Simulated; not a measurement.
**Molecular dynamics of C2H8FNSi (part 3 of 6)**

The same run, continued: C2H8FNSi, SMILES C[SiH2]NCF; RKS PBE-D4/STO-3G. It belongs to a series of runs on one base structure; here: dynamics from the start.

Geometry of the input (Å):
```
C  -1.1684  0.9667  1.0681
Si 0.2351  1.1010  -0.1894
N  1.2376  -0.3647  -0.3617
C  0.5040  -1.6006  -0.8179
F  1.4113  -2.5241  -1.3807
H  -1.8812  0.1702  0.7977
H  -0.7897  0.7501  2.0808
H  -1.7306  1.9145  1.1183
H  -0.3303  1.3737  -1.5033
H  1.1335  2.1729  0.2186
H  1.7193  -0.6059  0.5504
H  -0.0641  -2.1186  0.0200
H  -0.2561  -1.2697  -1.5859
```

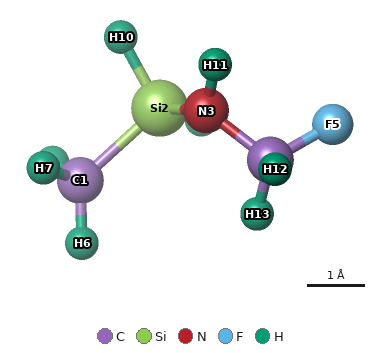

Figure 1. The geometry at step 221 of the log (ball-and-stick view, seen at a tilt; atoms are numbered from 1 in the order of the input).

What the program printed, continued:
```
md step   197: t =   197.00 fs  T =   626.8 K  F+E_penalty+E_count = -14100.76454768 eV  E_kin = 0.891194 eV  conserved = -14099.87335389 eV  (18 SCF iters, 3 dispersion substeps)
md step   198: t =   198.00 fs  T =   636.1 K  F+E_penalty+E_count = -14100.77844153 eV  E_kin = 0.904429 eV  conserved = -14099.87401215 eV  (18 SCF iters, 3 dispersion substeps)
md step   199: t =   199.00 fs  T =   638.7 K  F+E_penalty+E_count = -14100.78190041 eV  E_kin = 0.908075 eV  conserved = -14099.87382575 eV  (18 SCF iters, 3 dispersion substeps)
md step   200: t =   200.00 fs  T =   628.9 K  F+E_penalty+E_count = -14100.76731710 eV  E_kin = 0.894202 eV  conserved = -14099.87311481 eV  (18 SCF iters, 3 dispersion substeps)
md step   201: t =   201.00 fs  T =   602.3 K  F+E_penalty+E_count = -14100.73078684 eV  E_kin = 0.856375 eV  conserved = -14099.87441169 eV  (18 SCF iters, 3 dispersion substeps)
md step   202: t =   202.00 fs  T =   565.8 K  F+E_penalty+E_count = -14100.67832797 eV  E_kin = 0.804489 eV  conserved = -14099.87383849 eV  (20 SCF iters, 3 dispersion substeps)
md step   203: t =   203.00 fs  T =   530.3 K  F+E_penalty+E_count = -14100.62765793 eV  E_kin = 0.754027 eV  conserved = -14099.87363074 eV  (20 SCF iters, 3 dispersion substeps)
md step   204: t =   204.00 fs  T =   509.5 K  F+E_penalty+E_count = -14100.59846426 eV  E_kin = 0.724437 eV  conserved = -14099.87402757 eV  (20 SCF iters, 3 dispersion substeps)
md step   205: t =   205.00 fs  T =   507.1 K  F+E_penalty+E_count = -14100.59541592 eV  E_kin = 0.721009 eV  conserved = -14099.87440690 eV  (19 SCF iters, 3 dispersion substeps)
md step   206: t =   206.00 fs  T =   515.9 K  F+E_penalty+E_count = -14100.60758710 eV  E_kin = 0.733556 eV  conserved = -14099.87403144 eV  (20 SCF iters, 3 dispersion substeps)
md step   207: t =   207.00 fs  T =   521.8 K  F+E_penalty+E_count = -14100.61514524 eV  E_kin = 0.741974 eV  conserved = -14099.87317124 eV  (20 SCF iters, 3 dispersion substeps)
md step   208: t =   208.00 fs  T =   514.9 K  F+E_penalty+E_count = -14100.60656511 eV  E_kin = 0.732125 eV  conserved = -14099.87444009 eV  (20 SCF iters, 3 dispersion substeps)
md step   209: t =   209.00 fs  T =   502.8 K  F+E_penalty+E_count = -14100.58870970 eV  E_kin = 0.714867 eV  conserved = -14099.87384232 eV  (20 SCF iters, 3 dispersion substeps)
md step   210: t =   210.00 fs  T =   497.2 K  F+E_penalty+E_count = -14100.58016462 eV  E_kin = 0.706887 eV  conserved = -14099.87327741 eV  (19 SCF iters, 3 dispersion substeps)
md step   211: t =   211.00 fs  T =   509.5 K  F+E_penalty+E_count = -14100.59829169 eV  E_kin = 0.724404 eV  conserved = -14099.87388770 eV  (18 SCF iters, 3 dispersion substeps)
md step   212: t =   212.00 fs  T =   543.8 K  F+E_penalty+E_count = -14100.64713083 eV  E_kin = 0.773228 eV  conserved = -14099.87390323 eV  (18 SCF iters, 3 dispersion substeps)
md step   213: t =   213.00 fs  T =   591.5 K  F+E_penalty+E_count = -14100.71483592 eV  E_kin = 0.840986 eV  conserved = -14099.87384959 eV  (18 SCF iters, 3 dispersion substeps)
md step   214: t =   214.00 fs  T =   633.7 K  F+E_penalty+E_count = -14100.77438679 eV  E_kin = 0.901023 eV  conserved = -14099.87336415 eV  (18 SCF iters, 3 dispersion substeps)
md step   215: t =   215.00 fs  T =   647.1 K  F+E_penalty+E_count = -14100.79389603 eV  E_kin = 0.920058 eV  conserved = -14099.87383821 eV  (18 SCF iters, 3 dispersion substeps)
md step   216: t =   216.00 fs  T =   622.4 K  F+E_penalty+E_count = -14100.75924126 eV  E_kin = 0.885011 eV  conserved = -14099.87423016 eV  (18 SCF iters, 3 dispersion substeps)
md step   217: t =   217.00 fs  T =   574.8 K  F+E_penalty+E_count = -14100.69118895 eV  E_kin = 0.817308 eV  conserved = -14099.87388097 eV  (18 SCF iters, 3 dispersion substeps)
md step   218: t =   218.00 fs  T =   533.6 K  F+E_penalty+E_count = -14100.63259463 eV  E_kin = 0.758745 eV  conserved = -14099.87385007 eV  (18 SCF iters, 3 dispersion substeps)
md step   219: t =   219.00 fs  T =   512.3 K  F+E_penalty+E_count = -14100.60259508 eV  E_kin = 0.728484 eV  conserved = -14099.87411138 eV  (18 SCF iters, 3 dispersion substeps)
md step   220: t =   220.00 fs  T =   495.4 K  F+E_penalty+E_count = -14100.57882486 eV  E_kin = 0.704366 eV  conserved = -14099.87445883 eV  (18 SCF iters, 3 dispersion substeps)
md step   221: t =   221.00 fs  T =   464.4 K  F+E_penalty+E_count = -14100.53393075 eV  E_kin = 0.660370 eV  conserved = -14099.87356083 eV  (18 SCF iters, 3 dispersion substeps)
md step   222: t =   222.00 fs  T =   420.7 K  F+E_penalty+E_count = -14100.47165082 eV  E_kin = 0.598154 eV  conserved = -14099.87349726 eV  (18 SCF iters, 3 dispersion substeps)
md step   223: t =   223.00 fs  T =   384.2 K  F+E_penalty+E_count = -14100.42038385 eV  E_kin = 0.546330 eV  conserved = -14099.87405373 eV  (19 SCF iters, 3 dispersion substeps)
md step   224: t =   224.00 fs  T =   374.4 K  F+E_penalty+E_count = -14100.40631553 eV  E_kin = 0.532410 eV  conserved = -14099.87390558 eV  (19 SCF iters, 3 dispersion substeps)
md step   225: t =   225.00 fs  T =   398.1 K  F+E_penalty+E_count = -14100.43966620 eV  E_kin = 0.566041 eV  conserved = -14099.87362564 eV  (18 SCF iters, 3 dispersion substeps)
md step   226: t =   226.00 fs  T =   449.0 K  F+E_penalty+E_count = -14100.51190459 eV  E_kin = 0.638465 eV  conserved = -14099.87343982 eV  (18 SCF iters, 3 dispersion substeps)
md step   227: t =   227.00 fs  T =   511.0 K  F+E_penalty+E_count = -14100.60055230 eV  E_kin = 0.726607 eV  conserved = -14099.87394574 eV  (18 SCF iters, 3 dispersion substeps)
md step   228: t =   228.00 fs  T =   567.0 K  F+E_penalty+E_count = -14100.68021270 eV  E_kin = 0.806159 eV  conserved = -14099.87405330 eV  (18 SCF iters, 3 dispersion substeps)
md step   229: t =   229.00 fs  T =   60
md step   594: t =   594.00 fs  T =   499.2 K  F+E_penalty+E_count = -14100.58467486 eV  E_kin = 0.709736 eV  conserved = -14099.87493858 eV  (18 SCF iters, 3 dispersion substeps)
md step   595: t =   595.00 fs  T =   477.9 K  F+E_penalty+E_count = -14100.55424051 eV  E_kin = 0.679498 eV  conserved = -14099.87474292 eV  (19 SCF iters, 3 dispersion substeps)
md step   596: t =   596.00 fs  T =   436.1 K  F+E_penalty+E_count = -14100.49430801 eV  E_kin = 0.620078 eV  conserved = -14099.87423027 eV  (19 SCF iters, 3 dispersion substeps)
md step   597: t =   597.00 fs  T =   405.6 K  F+E_penalty+E_count = -14100.45070846 eV  E_kin = 0.576640 eV  conserved = -14099.87406869 eV  (18 SCF iters, 3 dispersion substeps)
md step   598: t =   598.00 fs  T =   406.0 K  F+E_penalty+E_count = -14100.45318403 eV  E_kin = 0.577294 eV  conserved = -14099.87589021 eV  (18 SCF iters, 3 dispersion substeps)
md step   599: t =   599.00 fs  T =   435.2 K  F+E_penalty+E_count = -14100.49360528 eV  E_kin = 0.618837 eV  conserved = -14099.87476837 eV  (18 SCF iters, 3 dispersion substeps)
these checks for a lower state are left out or cut short: stability, starts, cluster_reference, orbital_swaps, neighbouring_geometries, increment
540 factors; integrals over basis functions are off by at most 2.4e-5 eV
mean field -14100.30460854 eV, -518.1766368342 hartree, gradient 2.5e-6 eV, S^2 0.000000; 0 other end points of the search recorded, 0 dependent functions left out
the calculation of the forces begins
reference -14100.30463310 eV, -518.1766377367 hartree; 25, 25 occupied and 12, 12 virtual orbitals, 540 factors
md step   600: t =   600.00 fs  T =   470.0 K  F+E_penalty+E_count = -14100.54117673 eV  E_kin = 0.668260 eV  conserved = -14099.87291713 eV  (19 SCF iters, 3 dispersion substeps)
```

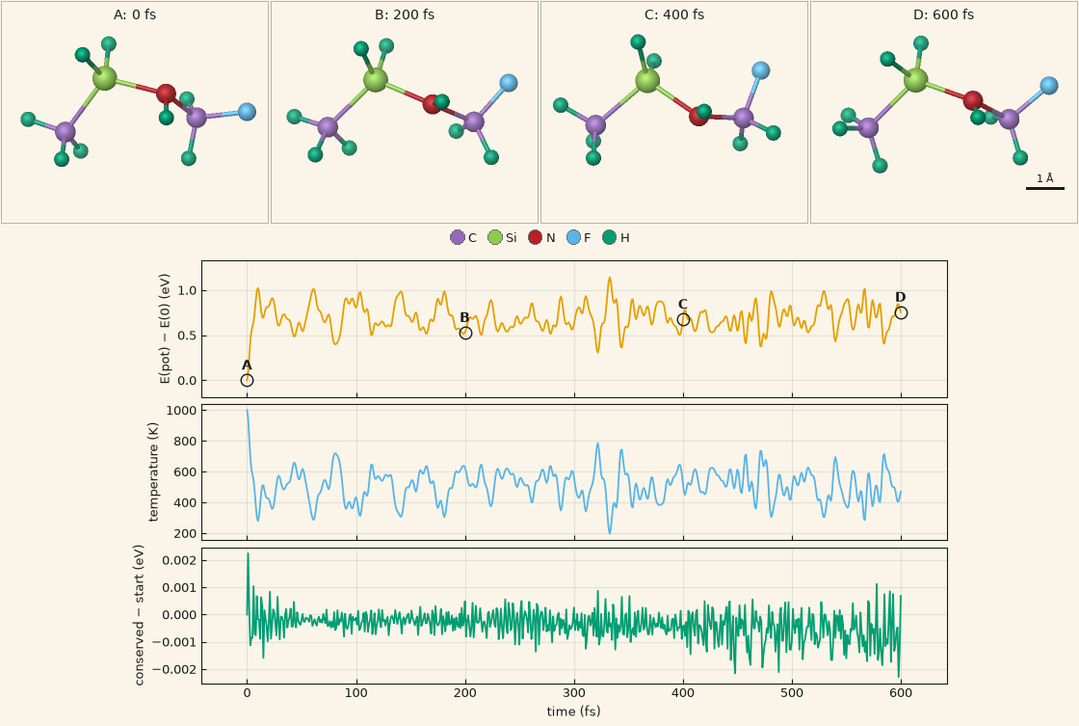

Figure 2. Frames of the molecular dynamics (ball-and-stick, seen at a tilt) above the curves, on which the letters mark them. The trajectory kept here has 601 frames over 600 fs. The temperature starts at 1000 K, ranges from 196 to 1000 K and averages 508 K over the second half. The potential energy ends 0.754 eV above its first value. The conserved quantity stays within 0.0045 eV. After an unweighted best fit of the last frame on the first, the root-mean-square displacement is 0.53 Å, and H7 has moved furthest (1.03 Å).

```
Total energy: -14100.54120129 eV, -518.1853314573 hartree
Atom 0 at    -1.185677     1.192854     1.013288 Å, force    -0.194489     1.159739     1.094391 eV/Å
Atom 1 at     0.199085     0.933718    -0.231848 Å, force     1.476373     0.585897     2.039409 eV/Å
Atom 2 at     1.237611    -0.494284    -0.035148 Å, force    -3.362322    -1.206745    -2.876388 eV/Å
Atom 3 at     0.585827    -1.804023    -0.610052 Å, force     0.821507     2.725004    -1.359275 eV/Å
Atom 4 at     1.393424    -2.192673    -1.715685 Å, force    -0.181341    -0.580417     0.418692 eV/Å
Atom 5 at    -1.584619     0.330761     1.566136 Å, force     0.200469    -0.231136     0.051360 eV/Å
Atom 6 at    -0.837544     1.990724     1.774883 Å, force    -0.587108    -1.465514    -1.091644 eV/Å
Atom 7 at    -2.039690     1.634875     0.487847 Å, force    -0.352804     0.196191    -0.097059 eV/Å
Atom 8 at    -0.211234     1.156413    -1.582891 Å, force    -0.298188    -0.395850    -0.679205 eV/Å
Atom 9 at     0.951968     2.104958     0.198373 Å, force     0.623975    -0.108354    -0.531519 eV/Å
Atom 10 at     1.868326    -0.664923     0.734588 Å, force     0.912329    -0.156315     1.650708 eV/Å
Atom 11 at     0.398266    -2.612533     0.103862 Å, force     0.561717    -0.955772     1.132959 eV/Å
Atom 12 at    -0.458444    -1.581876    -1.018843 Å, force     0.379883     0.433272     0.247571 eV/Å
Dipole moment:    -0.180813    -0.069807     0.212029 e Å
Checks for a lower state left out: stability, starts, cluster_reference, orbital_swaps, neighbouring_geometries, increment
```

Trajectory as extended XYZ (Å, eV, eV/Å), 59 of the 601 frames kept, from step=0 to step=600:
```
13
Properties=species:S:1:pos:R:3:forces:R:3 step=0 time_fs=0.0 energy=-14101.29546 temperature=1000.0
C    -1.1684    0.9667    1.0681   -0.0010   0.0017  -0.0049
Si    0.2351    1.1010   -0.1894    0.0053   0.0054   0.0056
N     1.2376   -0.3647   -0.3617   -0.0035  -0.0131   0.0089
C     0.5040   -1.6006   -0.8179    0.0040   0.0123  -0.0042
F     1.4113   -2.5241   -1.3807    0.0016  -0.0050  -0.0018
H    -1.8812    0.1702    0.7977   -0.0023  -0.0007   0.0009
H    -0.7897    0.7501    2.0808    0.0014  -0.0008  -0.0011
H    -1.7306    1.9145    1.1183    0.0006  -0.0010   0.0000
H    -0.3303    1.3737   -1.5033   -0.0018  -0.0006   0.0017
H     1.1335    2.1729    0.2186   -0.0013   0.0018  -0.0017
H     1.7193   -0.6059    0.5504    0.0022   0.0051  -0.0022
H    -0.0641   -2.1186    0.0200   -0.0001  -0.0020   0.0028
H    -0.2561   -1.2697   -1.5859   -0.0050  -0.0030  -0.0040
13
Properties=species:S:1:pos:R:3:forces:R:3 step=10 time_fs=10.0 energy=-14100.27121 temperature=279.5
C    -1.1551    0.9664    1.0387   -2.0168   0.2815  -0.5718
Si    0.2472    1.1476   -0.1837   -0.6446   0.7873   0.2047
N     1.2172   -0.3353   -0.2585    0.7167  -2.4381  -0.2890
C     0.5115   -1.6590   -0.8024    0.7856   0.8094   1.5635
F     1.4193   -2.6178   -1.4566   -1.7234   2.0409   1.3179
H    -1.7938    0.0720    0.6597    1.1300   1.2113   1.3746
H    -0.7321    0.8743    2.0491   -0.6206  -0.6044   0.3360
H    -1.8831    1.8643    1.0359    1.3227  -1.2216  -0.0353
H    -0.6048    1.5033   -1.3256    0.9219  -0.4812  -0.5968
H     1.0684    2.3245    0.1646    0.0389  -0.5722  -0.1004
H     1.9136   -0.5379    0.5579   -1.2606   0.3565  -1.0469
H    -0.1756   -2.1975    0.0238    1.6032   0.5199  -1.1989
H    -0.2170   -1.1373   -1.4689   -0.2531  -0.6893  -0.9575
13
Properties=species:S:1:pos:R:3:forces:R:3 step=21 time_fs=21.0 energy=-14100.44611 temperature=403.2
C    -1.1505    0.9740    1.0290   -1.2442  -0.5394   0.0979
Si    0.2406    1.2028   -0.1730    0.1395  -2.7195  -1.0073
N     1.1736   -0.4110   -0.2304    1.1186   3.0726   0.5068
C     0.6018   -1.6203   -0.7767   -1.5063  -1.5263  -1.1003
F     1.3552   -2.6191   -1.4749    1.6033   0.5562  -0.0647
H    -1.6165   -0.0208    0.8406   -0.3161   0.6132  -0.7333
H    -0.9275    0.8255    2.0739    0.7957   0.7257   1.0620
H    -1.9020    1.7943    0.9250    0.1970  -0.6286   0.1369
H    -0.4873    1.4313   -1.4355    0.5518  -0.1651   0.1191
H     1.0903    2.3180    0.1022    0.6218   0.3898   0.2775
H     1.9303   -0.4705    0.5384   -1.1233  -0.5947  -0.9193
H     0.0807   -2.2876   -0.0420   -0.6085   0.1851   0.9202
H    -0.1587   -1.3310   -1.5715   -0.2293   0.6309   0.7044
13
Properties=species:S:1:pos:R:3:forces:R:3 step=31 time_fs=31.0 energy=-14100.63566 temperature=535.9
C    -1.1846    0.9438    1.0810    1.8821   1.1155  -0.4470
Si    0.2507    1.1831   -0.1844    0.9671  -0.6974   0.6260
N     1.1457   -0.3401   -0.2477    1.3686  -1.7262  -0.6690
C     0.5881   -1.6574   -0.7786   -1.9650   2.0649  -0.2367
F     1.3588   -2.5822   -1.4865    1.2919   0.2843  -0.2948
H    -1.6161    0.0135    0.8007   -0.5534  -1.7760   0.2507
H    -0.9206    1.0246    2.1552    0.0915  -0.3862  -0.4537
H    -1.9459    1.6520    0.8765   -1.3145   1.5167  -0.1613
H    -0.1614    1.2953   -1.5719   -0.5947   0.2974   0.0269
H     1.2296    2.2751    0.1206   -0.7012  -0.6067   0.0477
H     1.8065   -0.6397    0.5109   -0.0468   0.7810   0.3129
H     0.1850   -2.2108    0.1028   -0.6009  -0.4336   0.3819
H    -0.2636   -1.3155   -1.4747    0.1755  -0.4337   0.6165
13
Properties=species:S:1:pos:R:3:forces:R:3 step=41 time_fs=41.0 energy=-14100.71421 temperature=590.9
C    -1.2152    0.9595    1.0581    0.6968  -0.1025   0.3378
Si    0.2771    1.1298   -0.1900   -1.3557  -0.2821  -0.6401
N     1.1974   -0.3494   -0.3050   -0.3286  -1.3026  -1.1842
C     0.4696   -1.6245   -0.7477    2.0078  -1.1709   1.6582
F     1.4116   -2.5201   -1.5027   -2.1854   1.8700   1.3139
H    -1.6205   -0.0903    0.9591    0.2984   0.8641   0.3365
H    -0.8313    1.1333    2.1281   -0.6368  -0.4046  -1.4571
H    -2.0614    1.6620    0.8771    0.4211  -0.1647  -0.0126
H    -0.0463    1.2837   -1.6216   -0.5378   0.4039   0.5768
H     1.2179    2.1270    0.2100    0.3223   0.6392   0.3564
H     1.6670   -0.5643    0.5864    0.6989  -0.4805   0.9548
H     0.1271   -2.1702    0.2422    0.4702   0.1750  -1.5042
H    -0.4752   -1.3543   -1.2796    0.1287  -0.0444  -0.7360
13
Properties=species:S:1:pos:R:3:forces:R:3 step=52 time_fs=52.0 energy=-14100.73018 temperature=602.3
C    -1.1985    0.9733    0.9765   -0.6222  -0.4470   2.1407
Si    0.2738    1.0711   -0.2026    0.0744   0.3116   0.0508
N     1.2855   -0.4439   -0.3639   -1.3504   2.3828   0.1495
C     0.4575   -1.6425   -0.6946    0.8065  -1.4107   0.4899
F     1.3708   -2.3682   -1.4610    0.2306  -1.4886  -0.9336
H    -1.5914   -0.0564    1.2238    0.0360   0.6483  -1.0787
H    -0.7865    1.2209    1.9872   -0.1184   0.4124  -0.3966
H    -2.0774    1.6788    0.8377    1.0076  -0.7920  -0.3299
H    -0.2043    1.4726   -1.5077    0.0794   0.0233  -0.2877
H     1.1805    2.0728    0.3852   -0.2025  -0.2058  -0.3436
H     1.5833   -0.5643    0.6272    0.7044  -0.5759   1.0518
H     0.1208   -2.2896    0.1842    0.1494   0.4254   0.0973
H    -0.4575   -1.4422   -1.2732   -0.7948   0.7162  -0.6099
13
Properties=species:S:1:pos:R:3:forces:R:3 step=62 time_fs=62.0 energy=-14100.30223 temperature=301.3
C    -1.1582    0.9630    1.0080   -1.3249  -0.1523  -2.8134
Si    0.2600    1.0298   -0.2165    0.0211   1.2719   1.0286
N     1.3101   -0.4187   -0.3424   -0.7918  -1.1926   1.4736
C     0.4528   -1.7058   -0.6525   -0.2858   3.5765  -1.8825
F     1.3461   -2.3035   -1.4702    1.4165  -3.0815  -1.7750
H    -1.6375   -0.0140    1.1135    0.2527  -0.2921   0.7461
H    -0.7800    1.4380    1.8639    0.2619   0.2632   2.4430
H    -1.9608    1.6137    0.6073    0.1642   0.0254   0.1504
H    -0.3008    1.6305   -1.4341    0.5170  -0.6556  -0.1874
H     1.1172    2.0114    0.4387    0.1775   0.1222  -0.3997
H     1.6561   -0.7028    0.6569   -0.1021   1.1383  -0.6992
H     0.1529   -2.3129    0.2187   -0.4565  -0.4063   0.7972
H    -0.4376   -1.3406   -1.3089    0.1502  -0.6169   1.1182
13
Properties=species:S:1:pos:R:3:forces:R:3 step=72 time_fs=72.0 energy=-14100.64643 temperature=543.3
C    -1.1586    0.9765    0.9953   -0.0177   0.1968   0.7640
Si    0.2548    1.0241   -0.2005    1.1088   1.0278   0.4684
N     1.2557   -0.4229   -0.2730    0.3598   0.6535   1.0064
C     0.4679   -1.6129   -0.6477    0.5484  -2.1373  -0.6018
F     1.3720   -2.3719   -1.5539   -2.0340   0.6066   1.2279
H    -1.5800   -0.0112    1.2100   -0.2124  -0.2026  -0.2233
H    -0.9411    1.4538    1.9838   -0.0352  -0.1521  -0.7509
H    -1.8666    1.5832    0.4402   -1.2019   0.3060   0.3871
H    -0.2060    1.5277   -1.4885   -0.0401  -0.5090  -0.1169
H     1.1431    2.0228    0.3347    0.3393   0.3968   0.0179
H     1.8027   -0.5330    0.6711   -0.9308  -0.3067  -1.4161
H     0.1423   -2.2621    0.2537    0.6719   0.1501  -0.6296
H    -0.5651   -1.3386   -1.1185    1.4440  -0.0299  -0.1331
```

Run time: the PBE-D4/STO-3G dynamics run behind this (13 atoms in its input) took 15 min (wall time) on one thread of Arm Neoverse V2. Command: `dft run input.yaml --threads 1 --pin off --max-ram 2048MiB --backend cpu --events-out ev --progress --plain --runs-dir out`. The host was shared, so the time is rough. The program was a development build.
